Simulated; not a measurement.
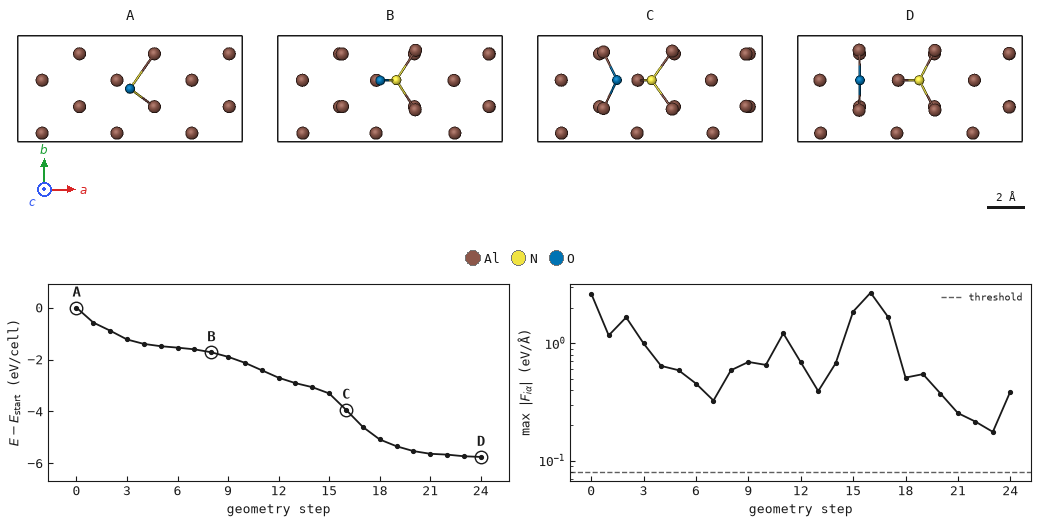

Frames of a constrained relaxation of a slab of composition Al₁₈NO, marked on the history of the run. Style: ball-and-stick. Shown: the cell of the calculation, outlined in the plane, without the vacuum (origin shifted), along the c axis.

It is NO on Al(110), set down by a guess. The run prepares the start of a later molecular dynamics calculation, from a guessed geometry. 6 atoms are held fixed.

These are results of DFT PBE, scalar-relativistic, plane waves, PAW, not measurements. Settings: plane-wave cutoff 420 eV; k-point mesh 1 × 2 × 1; occupations fermi dirac; smearing width 0.15 eV; no spin polarisation; atoms relaxed in a fixed cell; force threshold 0.08 eV/Å; at most 25 steps.

What happens along the run?

Answer. The relaxation stopped without meeting its thresholds, so the last structure isn't shown to be converged. It used up its limit of 25 steps. The atom that moves furthest is the O atom (3.16 Å at 60° to the normal (−c side)). By element the largest moves are O 3.16 Å, N 1.29 Å, Al 0.30 Å. The lattice vectors keep their values. Among the contacts that change: Al–O 4.028 → 1.749 Å, N–O 1.180 → 3.280 Å, Al–O 3.687 → 1.749 Å, Al–N 2.668 → 1.869 Å. New near contacts form: Al–N (2.67 → 1.87 Å), Al–O (3.69 → 1.75 Å), Al–O (4.03 → 1.75 Å). Near contacts open: N–O (1.18 → 3.28 Å). The energy falls by 5.754 eV per cell of the calculation in 24 geometry steps. The largest force component goes from 2.6 to 0.39 eV/Å. From step 0 to 8: the O atom moves most (1.10 Å), energy −1.720 eV per cell of the calculation. From step 8 to 16: the O atom moves most (1.53 Å), energy −2.217 eV per cell of the calculation. From step 16 to 24: the O atom moves most (0.93 Å), energy −1.817 eV per cell of the calculation.

```
step  E − E(0), meV/atom  largest force component, eV/Å
   0                0.00                         2.6432
   1              -28.76                         1.1656
   2              -44.40                         1.6607
   3              -61.34                         0.9940
   4              -69.90                         0.6401
   5              -74.31                         0.5883
   6              -77.08                         0.4525
   7              -80.36                         0.3244
   8              -86.02                         0.5877
   9              -94.77                         0.6918
  10             -106.33                         0.6530
  11             -120.69                         1.2124
  12             -135.08                         0.6877
  13             -145.52                         0.3901
  14             -153.27                         0.6750
  15             -165.31                         1.8595
  16             -196.86                         2.6929
  17             -229.93                         1.6734
  18             -254.01                         0.5088
  19             -267.17                         0.5447
  20             -276.42                         0.3724
  21             -281.63                         0.2535
  22             -283.23                         0.2146
  23             -286.36                         0.1754
  24             -287.70                         0.3864
```

Limits of the set-up: the periodic images lie only 5.7 Å apart, so the values are limited by the cell's size.

The PBE relaxation behind this (20 atoms in its input) lasted 2.6 min of wall time on one thread of AMD EPYC 7R13 (Zen 3). Launch command: `dft run input.yaml --threads 1 --pin off --max-ram 3072MiB --backend cpu --events-out ev --progress --plain --runs-dir out`. The host was shared with other jobs. The program was a development build.
